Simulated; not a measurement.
# Si2WN4 (MoSi2N4-type monolayer): the G0W0 gap against the k mesh

Aim: the G0W0 gap of Si2WN4 (MoSi2N4-type monolayer) on a series of meshes, at fixed bands and cutoff.

Calculated with an electronic-structure code; G0W0 on PBE, plane waves, PAW; PAW set soft_1.

**1. The starting structure**

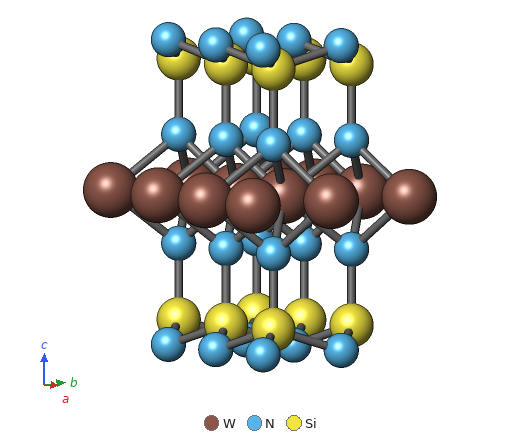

The cell as given, from the side, with the c axis up (tungsten brown, nitrogen blue, silicon yellow). 3×2×1 cells are drawn. Bonds to atoms that aren't drawn are left out. Some periodic images of atoms are drawn too.

The cell holds 7 atoms: 1 W, 4 N and 2 Si. Its edges and angles: a = 2.914 Å, b = 2.914 Å, c = 37.200 Å, α = 90.0°, β = 90.0°, γ = 120.0°. It derives from N4Si2W1. Vacuum lies along c.

Structure file:

```xyz
7
Lattice="2.9140 0.0000 0.0000 -1.4570 2.5236 0.0000 0.0000 0.0000 37.2000" Properties=species:S:1:pos:R:3
W     0.0000    0.0000   18.6000
N     0.0000    1.6824   19.8542
N     0.0000    1.6824   17.3458
Si    0.0000    1.6824   21.6019
Si    0.0000    1.6824   15.5981
N     1.4570    0.8412   22.1060
N     1.4570    0.8412   15.0940
```

The structure was relaxed with PBE. The runs that relaxed it are not among those shown. Spin-orbit coupling is left out unless a step names it. The Coulomb interaction is cut off across the vacuum.

**2. The 3×3×1 mesh**

G0W0 replaces the xc potential by the self-energy, built once from these orbitals. Only a window of levels is corrected, while the sums run over the empty bands that the input names. This step takes PAW set soft_1 files.

The input, input.yaml:

```yaml
crystal:
  lattice:
    - [2.9139583244, 0.0, 0.0]
    - [-1.4569791622, 2.5235619345, 0.0]
    - [0.0, 0.0, 37.2]
  atoms:
    - { symbol: W, position: [0.0, 0.0, 0.5] }
    - { symbol: "N", position: [0.3333333333, 0.6666666667, 0.5337160717] }
    - { symbol: "N", position: [0.3333333333, 0.6666666667, 0.4662839283] }
    - { symbol: Si, position: [0.3333333333, 0.6666666667, 0.5806952339] }
    - { symbol: Si, position: [0.3333333333, 0.6666666667, 0.4193047661] }
    - { symbol: "N", position: [0.6666666667, 0.3333333333, 0.5942480184] }
    - { symbol: "N", position: [0.6666666667, 0.3333333333, 0.4057519816] }
  periodic: [true, true, false]
kpoints:
  mp_grid: { grid: [3, 3, 1] }
hamiltonian:
  xc: pbe
  pseudopotentials: { kind: paw, paw: { folder: soft_1 } }
scf:
  occupations: { method: fixed }
gw:
  n_empty_bands: 187
  ecut_chi: 45.0
  qp_bands: [v2, c2]
  qp_kpoints: band_edges
  screening: { model: contour_deformation }
```

On the command line:

```console
$ dft run input.yaml --threads 3 --pin off --max-ram 92160MiB --backend cuda --events-out ev --progress --plain --runs-dir out --devices 1 --max-vram 13GiB
```

Numbers of over 12 decimals in the logs are rounded to 6 here.

The log of the run:

```text
GPUs: using 1 of 1 available (devices: 1).
Engine: dft, x86_64-unknown-linux-gnu
Pseudopotentials: kind: paw
Pseudopotential: W, paw, valence charge 14, recommended cutoff 420 eV (normal), soft_1/W.paw
Pseudopotential: N, paw, valence charge 5, recommended cutoff 420 eV (normal), soft_1/N.paw
Pseudopotential: Si, paw, valence charge 4, recommended cutoff 420 eV (normal), soft_1/Si.paw
Functional definition: PBE
  parameter kappa = 0.804
  parameter beta = 0.066725
  exchange = pbe_x(kappa = kappa, mu = beta*pi^2/3)
  correlation = pbe_c(beta = beta)
device memory: the entry about to start is reckoned to put 2.5 GiB on a device that reports 52.4 GiB free (of which the cap on the GPU budget leaves the run 13.0 GiB)
GPU FFT provider: cuFFT
GPU libraries: cuBLAS 13.8.2, cuFFT 12.4.0, cuSOLVER 12.3.4
Crystal: 7 atoms, lattice volume = 273.552 Å³
Basis set: ecut = 420 eV, 5309 PW (Γ)
Bands: 28, of which v1, the nominal top of the filled ones, is band 21 counted from 1 (20 counted from 0)
Symmetry: 12 space group operations
Space group: P-6m2 (ITA 187), of the structure as read, at distance tolerance 6.5e-5 Å
k-points: 3 of 9 (time reversal used)
Non-local potential: W, projectors of the file, l = 0: 3, l = 1: 2, l = 2: 2, l = 3: 1
Non-local potential: N, projectors of the file, l = 0: 2, l = 1: 2, l = 2: 1
Non-local potential: Si, projectors of the file, l = 0: 2, l = 1: 2, l = 2: 1
PAW form: soft (Blöchl's): semilocal exchange-correlation on the pseudo side does not see the compensation charge
PAW one-centre angular grid: W, 590 points (default); XC on 64 Gauss nodes
PAW one-centre angular grid: N, 110 points (default); XC on 64 Gauss nodes
PAW one-centre angular grid: Si, 110 points (default); XC on 64 Gauss nodes
Initial density: superposition of atomic densities (neutral atoms: chi_scale 0, normalization atom)
Initial wavefunctions: pseudopotential atomic-orbital guess
GPU buffer pool allocated for 100000 grid points (all kernels)
GPU transforms: local potential and band sums: pruned to the plane-wave sphere, on 20×20×250
Functional: x = pbe(κ = 0.804, μ = 0.219515), c = pbe(β = 0.066725)
SCF iter   1: F=—  HF=-13207.275842 eV  |F-HF|=—  |Δ(HF+E_count)|=         —  Δρ=9.40e-2  dr2=2.68e1  ethr=3.10e-3  ⟨swp⟩=7.3  Hψ=565  notcnv=0  defer=14
preconditioner: auto → Resta (q_TF=auto, 1.996 Å⁻¹)  ε∞=1.9  [insulator: Δε(μ)=2.406 eV  Ē_g=13.534 eV  n_scr=22 (ndim 8)  ℏωp=13.1 eV  f_vac=0.709  ε∞_Penn≈1.9  vacuum switching on, ρ_ref=1.3e-2 e/Å³]
SCF iter   2: F=—  HF=-13200.876248 eV  |F-HF|=—  |Δ(HF+E_count)|=    6.40e0  Δρ=4.58e-2  dr2=6.97e0  ethr=3.10e-3  ⟨swp⟩=6.0  Hψ=368  notcnv=0  defer=15
SCF iter   3: F=—  HF=-13199.816665 eV  |F-HF|=—  |Δ(HF+E_count)|=    1.06e0  Δρ=1.79e-2  dr2=8.55e-1  ethr=3.10e-3  ⟨swp⟩=4.3  Hψ=221  notcnv=0  defer=14
SCF iter   4: F=—  HF=-13199.697950 eV  |F-HF|=—  |Δ(HF+E_count)|=   1.19e-1  Δρ=8.60e-3  dr2=1.07e-1  ethr=2.04e-3  ⟨swp⟩=2.7  Hψ=143  notcnv=0  defer=15
SCF iter   5: F=—  HF=-13199.695704 eV  |F-HF|=—  |Δ(HF+E_count)|=   2.25e-3  Δρ=1.20e-3  dr2=5.46e-3  ethr=2.55e-4  ⟨swp⟩=3.3  Hψ=173  notcnv=0  defer=15
SCF iter   6: F=—  HF=-13199.695762 eV  |F-HF|=—  |Δ(HF+E_count)|=   5.73e-5  Δρ=4.16e-4  dr2=4.68e-4  ethr=1.30e-5  ⟨swp⟩=4.0  Hψ=177  notcnv=0  defer=15
SCF iter   7: F=—  HF=-13199.695762 eV  |F-HF|=—  |Δ(HF+E_count)|=   4.53e-7  Δρ=1.79e-4  dr2=7.05e-5  ethr=1.12e-6  ⟨swp⟩=4.0  Hψ=206  notcnv=0  defer=15
SCF iter   8: F=—  HF=-13199.695782 eV  |F-HF|=—  |Δ(HF+E_count)|=   2.03e-5  Δρ=5.40e-5  dr2=7.86e-6  ethr=1.68e-7  ⟨swp⟩=3.0  Hψ=174  notcnv=0  defer=14
SCF iter   9: F=—  HF=-13199.695782 eV  |F-HF|=—  |Δ(HF+E_count)|=   2.89e-7  Δρ=9.56e-6  dr2=3.40e-7  ethr=1.87e-8  ⟨swp⟩=4.0  Hψ=182  notcnv=0  defer=14
SCF iter  10: F=-13199.695782 eV  HF=-13199.695782 eV  |F-HF|=4.27e-10  |Δ(HF+E_count)|=   1.08e-8  Δρ=1.54e-6  dr2=3.11e-9  ethr=2.38e-10  ⟨swp⟩=22.0  Hψ=647  notcnv=0
SCF 1 converged in 10 iterations: F = -13199.695782 eV  dr2 = 3.11e-9
[...]
device memory: the entry about to start is reckoned to put 3.4 GiB on a device that reports 52.4 GiB free (of which the cap on the GPU budget leaves the run 13.0 GiB)
NSCF: frozen V_eff on 3 k-points
[...]
device memory: the entry about to start is reckoned to put 4.7 GiB on a device that reports 55.3 GiB free (of which the cap on the GPU budget leaves the run 13.0 GiB)
NSCF: frozen V_eff on 3 k-points
G₀W₀ screening: q 1/3
[... further progress lines ...]
device memory: the entry about to start is reckoned to put 0.7 GiB on a device that reports 58.6 GiB free (of which the cap on the GPU budget leaves the run 13.0 GiB)
NSCF: frozen V_eff on 1 k-points
SCF converged after 10 iterations
Free energy (F): -13199.695782 eV
Harris-Foulkes:  -13199.695782 eV  (|F-HF|=4.27e-10)
Internal energy: -13199.695782 eV  (E = F + TS)
E sigma→0 (E₀):  -13199.695782 eV
Fermi energy:    -5.251593 eV
--- Per-component energies (eV) ---
  E_band       = -862.218907
  E_kinetic    = 1035.460846
  E_local      = -146435.854838  (includes V_loc(G=0)·N_el)
  E_nonlocal   = 155.477548
  E_hartree    = 72631.656484
  E_xc         = -622.216275
  E_vxc        = -633.465854  (∫ρ·V_xc dr)
  E_paw        = -10113.858414  (= ΣΔE_a)
  E_vpaw       = -247.159230  (= ΣTr[D̂ρ^β])
  E_aug_tail   = 0.003764  (compensation charges beyond the density's cutoff)
  E_ewald      = 70149.635103
  E_smearing   = -0.000000  (= −TS)
  E_closure    = -0.000000  (closes the sum)
  Σ components = -13199.695782   (vs F -13199.695782, Δ=0.00e0)
--- Band table (eV) ---
  k-point 0: bands = [... 17 lower, -8.0367, -8.0367, -7.8188, -5.2516, -2.3554, -2.3554, -1.6939 (-1.6939°), -1.6939 (-1.6939°), ... 3 higher]
  k-point 1: bands = [... 17 lower, -8.5247, -8.0046, -7.6138, -6.6450, -2.1595, -2.1476, -1.8473, -1.2006, ... 3 higher]
  k-point 2: bands = [... 17 lower, -8.6608, -7.9343, -7.6587, -5.5335, -3.2143, -0.6069, -0.1249, 0.1178, ... 3 higher]
  ° read free of the cell's end (the report's vacuum.weakly_bound_levels)
--- G₀W₀: contour deformation, 6 samples at zero and on the imaginary axis and 1 off it, 9 q-points, 187 empty bands' worth ---
  eigenvalues of the whole cell's RPA ε∞ on this k-mesh (on a slab, of 1 + 4πα/V) = 1.2073, 3.8748, 3.8748; static W/v taken at q = 0 is 0.387943
  bands read: the sum over 208 bands ends inside a degenerate multiplet in 1 slot, whose members it reads at an even weight; the widest, k=0: bands 208 to 209 (counted from 1) at 1/2 each
  gw.qp_kpoints: band_edges: 3 of 3 stored k-points solved, in 1 pass; an edge of the gap read off the rows below is read off those points alone
    ik  band        ε_KS         Σx   Σc(E_QP)       V_xc       Z   E_QP_lin       E_QP  E_QP is
     0    20     -7.8188   -21.0606     3.8716   -17.1355  0.7501    -7.8724    -7.8723  root
     0    21     -5.2516   -20.7095     1.6637   -19.3973  0.7586    -4.9024    -4.9001  root
     0    22     -2.3554   -15.0668    -3.7990   -19.8989  0.7543    -1.2869    -1.3223  root
     0    23     -2.3554   -15.0668    -3.7990   -19.8989  0.7543    -1.2869    -1.3223  root
     1    20     -7.6138   -21.1816     3.8492   -17.2777  0.7445    -7.6686    -7.6685  root
     1    21     -6.6450   -19.9925     2.1315   -17.9852  0.7520    -6.5212    -6.5208  root
     1    22     -2.1595    -9.1891    -4.3524   -14.3744  0.7709    -1.3041    -1.3266  root
     1    23     -2.1476   -12.6374    -4.1255   -17.6325  0.7585    -1.2515    -1.2781  root
     2    20     -7.6587   -21.0835     3.7876   -17.0773  0.7604    -7.8810    -7.8773  root
     2    21     -5.5335   -21.2341     2.0394   -19.5175  0.7565    -5.2128    -5.2107  root
     2    22     -3.2143   -15.9798    -3.8389   -20.7708  0.7530    -2.2316    -2.2622  root
     2    23     -0.6069   -15.3416    -4.7709   -21.0815  0.7285     0.3731     0.3620  root
```

Elapsed: 7.1 s, on 1 × NVIDIA H100 80GB HBM3 (shared by 6 runs) with 3 threads of AMD EPYC 7R13 (Zen 3), shared host; peak memory 1.1 GiB.

The column dr2 measures how far the density is from self-consistency, as an energy; F and HF (Harris–Foulkes) agree once it is small.

Numbers from this step:

- bands summed: 208
- plane waves in the screening matrix: 215
- q-points in the mesh: 9
- G0W0 gap on the mesh: 2.638 eV
- k of the valence top: 0, 0, 0
- k of the conduction bottom: 0.3333, 0.3333, 0
- starting gap on the mesh: 2.037 eV
- Z at the valence top: 0.7586
- Z at the conduction bottom: 0.7530
- least direct G0W0 gap on the computed points: 2.948 eV

The gap on the mesh goes from 2.04 eV to 2.64 eV, a correction of +0.60 eV. Between the two edge states, bare exchange in place of the xc potential would open the gap by 6.10 eV, and correlation takes back 5.50 eV.

**3. The 6×6×1 mesh**

A second mesh at equal bands and cutoff isolates the sampling error.

input.yaml, as its differences from that of step 2:

```diff
@@ -15,3 +15,3 @@
 kpoints:
-  mp_grid: { grid: [3, 3, 1] }
+  mp_grid: { grid: [6, 6, 1] }
 hamiltonian:
```

The log of the run:

```text
GPUs: using 1 of 1 available (devices: 1).
[...]
GPU FFT provider: cuFFT
GPU libraries: cuBLAS 13.8.2, cuFFT 12.4.0, cuSOLVER 12.3.4
Crystal: 7 atoms, lattice volume = 273.552 Å³
Basis set: ecut = 420 eV, 5309 PW (Γ)
Bands: 28, of which v1, the nominal top of the filled ones, is band 21 counted from 1 (20 counted from 0)
Symmetry: 12 space group operations
[...]
k-points: 7 of 36 (time reversal used)
[...]
GPU buffer pool allocated for 100000 grid points (all kernels)
[...]
SCF iter   1: F=—  HF=-13207.501433 eV  |F-HF|=—  |Δ(HF+E_count)|=         —  Δρ=9.32e-2  dr2=2.64e1  ethr=3.10e-3  ⟨swp⟩=7.4  Hψ=1293  notcnv=0  defer=31
[...]
SCF iter  10: F=-13200.048460 eV  HF=-13200.048460 eV  |F-HF|=3.01e-8  |Δ(HF+E_count)|=   9.59e-7  Δρ=3.39e-6  dr2=4.74e-8  ethr=2.38e-10  ⟨swp⟩=22.1  Hψ=1721  notcnv=0
SCF 1 converged in 10 iterations: F = -13200.048460 eV  dr2 = 4.74e-8
[...]
0    20     -7.7455   -21.1065     3.6669   -17.1818  0.7684    -8.0046    -8.0033  root
     0    21     -5.1168   -20.5334     1.3039   -19.3995  0.7783    -4.9472    -4.9468  root
     0    22     -2.2252   -15.1837    -3.4562   -19.8892  0.7718    -0.9392    -0.9758  root
     0    23     -2.2252   -15.1837    -3.4562   -19.8892  0.7718    -0.9392    -0.9758  root
     1    20     -7.6164   -21.5511     3.7049   -17.6850  0.7668    -7.7781    -7.7777  root
     1    21     -5.7503   -20.5437     1.6701   -18.9662  0.7731    -5.6577    -5.6576  root
     1    22     -2.3828   -14.1218    -3.4932   -18.7605  0.7813    -1.2087    -1.2373  root
     1    23     -2.1916   -15.4415    -3.5657   -20.2328  0.7722    -0.9308    -0.9660  root
[...]
6    20     -7.6164   -21.1410     3.6045   -17.1057  0.7653    -8.0512    -8.0472  root
     6    21     -5.4183   -20.7444     1.4365   -19.5200  0.7779    -5.2068    -5.2062  root
     6    22     -3.0682   -16.6555    -3.0424   -20.7773  0.7780    -1.9664    -1.9888  root
     6    23     -0.5009   -15.2403    -4.6362   -21.0491  0.7550     0.7179     0.6717  root
[key lines of the parts left out:]
SCF converged after 10 iterations
Free energy (F): -13200.048460 eV
Fermi energy:    -5.116804 eV
```

Wall time 12 s (1 × NVIDIA H100 80GB HBM3 (shared by 6 runs) with 3 threads); peak memory 1.3 GiB; 14 s of CPU time.

Numbers from this step:

| Quantity | Value |
| --- | --- |
| bands summed | 208 |
| plane waves in the screening matrix | 215 |
| q-points in the mesh | 36 |
| G0W0 gap on the mesh | 2.958 eV |
| k of the valence top | 0, 0, 0 |
| k of the conduction bottom | 0.3333, 0.3333, 0 |
| starting gap on the mesh | 2.049 eV |
| Z at the valence top | 0.7783 |
| Z at the conduction bottom | 0.7780 |
| least direct G0W0 gap on the computed points | 3.217 eV |

Against the run with 3×3×1 mesh, 187 empty bands, screening to 45 eV, PAW set soft_1 files, the gap moves by +0.32 eV.

**4. The 9×9×1 mesh**

input.yaml, as its differences from that of step 3:

```diff
@@ -15,3 +15,3 @@
 kpoints:
-  mp_grid: { grid: [6, 6, 1] }
+  mp_grid: { grid: [9, 9, 1] }
 hamiltonian:
```

The log of the run:

```text
GPUs: using 1 of 1 available (devices: 1).
[...]
GPU FFT provider: cuFFT
GPU libraries: cuBLAS 13.8.2, cuFFT 12.4.0, cuSOLVER 12.3.4
Crystal: 7 atoms, lattice volume = 273.552 Å³
Basis set: ecut = 420 eV, 5309 PW (Γ)
Bands: 28, of which v1, the nominal top of the filled ones, is band 21 counted from 1 (20 counted from 0)
Symmetry: 12 space group operations
[...]
k-points: 12 of 81 (time reversal used)
[...]
1    23     -2.2165   -15.3117    -3.4726   -20.0420  0.7742    -0.9262    -0.9589  root
[...]
11    20     -7.6157   -21.1361     3.5797   -17.1059  0.7680    -8.0699    -8.0662  root
    11    21     -5.4169   -20.6476     1.3385   -19.5198  0.7811    -5.2068    -5.2063  root
    11    22     -3.0645   -16.7697    -2.9264   -20.7773  0.7816    -1.9648    -1.9833  root
    11    23     -0.4997   -15.2363    -4.6240   -21.0490  0.7567     0.7348     0.6889  root
[key lines of the parts left out:]
SCF converged after 10 iterations
Free energy (F): -13200.050639 eV
Fermi energy:    -5.113428 eV
```

The job ended after 27 s (1 × NVIDIA H100 80GB HBM3 (shared by 6 runs) with 3 threads; peak memory 1.4 GiB).

Numbers from this step:

- bands summed: 208
- plane waves in the screening matrix: 215
- G0W0 gap on the mesh: 2.977 eV
- k of the valence top: 0, 0, 0
- k of the conduction bottom: 0.3333, 0.3333, 0
- starting gap on the mesh: 2.049 eV
- least direct G0W0 gap on the computed points: 3.223 eV

Against the run with 6×6×1 mesh, 187 empty bands, screening to 45 eV, PAW set soft_1 files, the gap moves by +0.019 eV.

**5. The 12×12×1 mesh**

input.yaml, as its differences from that of step 4:

```diff
@@ -15,3 +15,3 @@
 kpoints:
-  mp_grid: { grid: [9, 9, 1] }
+  mp_grid: { grid: [12, 12, 1] }
 hamiltonian:
```

The log of the run:

```text
GPUs: using 1 of 1 available (devices: 1).
[...]
GPU FFT provider: cuFFT
GPU libraries: cuBLAS 13.8.2, cuFFT 12.4.0, cuSOLVER 12.3.4
Crystal: 7 atoms, lattice volume = 273.552 Å³
Basis set: ecut = 420 eV, 5309 PW (Γ)
Bands: 28, of which v1, the nominal top of the filled ones, is band 21 counted from 1 (20 counted from 0)
Symmetry: 12 space group operations
[...]
k-points: 19 of 144 (time reversal used)
[...]
1    23     -2.2211   -15.2629    -3.4473   -19.9762  0.7744    -0.9229    -0.9550  root
[...]
18    20     -7.6158   -21.1348     3.5743   -17.1059  0.7687    -8.0742    -8.0704  root
    18    21     -5.4171   -20.6226     1.3158   -19.5197  0.7818    -5.2047    -5.2042  root
    18    22     -3.0645   -16.7988    -2.8990   -20.7773  0.7825    -1.9676    -1.9851  root
    18    23     -0.4999   -15.2354    -4.6208   -21.0490  0.7571     0.7373     0.6929  root
[key lines of the parts left out:]
SCF converged after 11 iterations
Free energy (F): -13200.050893 eV
Fermi energy:    -5.113460 eV
```

It took 60 s on 1 × NVIDIA H100 80GB HBM3 (shared by 6 runs) with 3 threads; peak memory 1.6 GiB; 1.8 min of CPU time.

Numbers from this step:

```
bands summed                                 : 208
plane waves in the screening matrix          : 215
G0W0 gap on the mesh                         : 2.977 eV
k of the valence top                         : 0, 0, 0
k of the conduction bottom                   : 0.3333, 0.3333, 0
starting gap on the mesh                     : 2.049 eV
least direct G0W0 gap on the computed points : 3.219 eV
```

Against the run with 9×9×1 mesh, 187 empty bands, screening to 45 eV, PAW set soft_1 files, the gap moves by +0.001 eV.

**6. The meshes together**

Times are wall times on 1 × NVIDIA H100 80GB HBM3 (shared by 6 runs) with 3 threads of AMD EPYC 7R13 (Zen 3), shared host, good to a factor of about two.

| mesh | points | irreducible | start (eV) | G0W0 (eV) | shift (eV) | mean of 1 + 4πα/V (set by the cell height) | time |
| --- | --- | --- | --- | --- | --- | --- | --- |
| 3×3×1 | 9 | 3 | 2.037 | 2.638 | +0.601 | 2.99 | 7.1 s |
| 6×6×1 | 36 | 7 | 2.049 | 2.958 | +0.909 | 2.42 | 12 s |
| 9×9×1 | 81 | 12 | 2.049 | 2.977 | +0.928 | 2.38 | 27 s |
| 12×12×1 | 144 | 19 | 2.049 | 2.977 | +0.928 | 2.37 | 60 s |

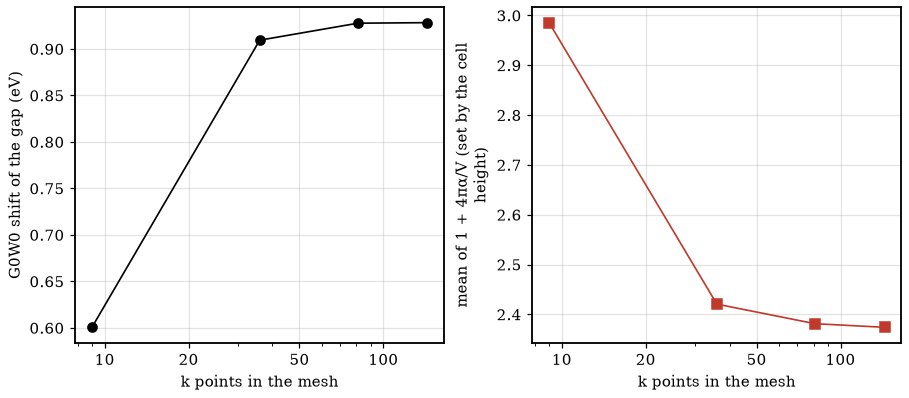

Shift and screening against the mesh.

**7. Results**

```yaml
3x3x1: 2.638 eV (shift +0.601)
6x6x1: 2.958 eV (shift +0.909)
9x9x1: 2.977 eV (shift +0.928)
12x12x1: 2.977 eV (shift +0.928)
settings: PBE start, 187 empty bands, 45 eV
```

**Reading.** The shift is +0.60 eV on 3×3×1 and +0.93 eV on 12×12×1; the last step moves it by +0.001 eV. The mean of 1 + 4πα/V (set by the cell height) ranges from 2.37 to 2.99 and ends at 2.37; the coarsest mesh overstates it. From 9 to 144 points the time grows 8.5-fold. Bands and cutoff are modest here, so the values stand off the basis limit. The mesh in the plane is coarse for a sheet; gap and any exciton binding can still move on denser ones. The many-body steps are scalar-relativistic: spin-orbit coupling is not in them.

[Paths, hosts, dates, memory and timing lines, banners, echoed tables and standing remarks are left out of the program output.]

[Logs are printed without paths, hosts, clocks, repeated set-up lines and the standing remarks that a program may print on its own settings, such as how far it seeks lower states.]

[Runs of the session that timed out or met a known fault of the program may be left out.]

[Cells called generated may have been cut or substituted from an entry of the Crystallography Open Database or the Materials Project.]

[Hosts, paths, dates, database ids (printed as entryN), source tags and the programs' standing remarks are cut or masked in the printed files.]
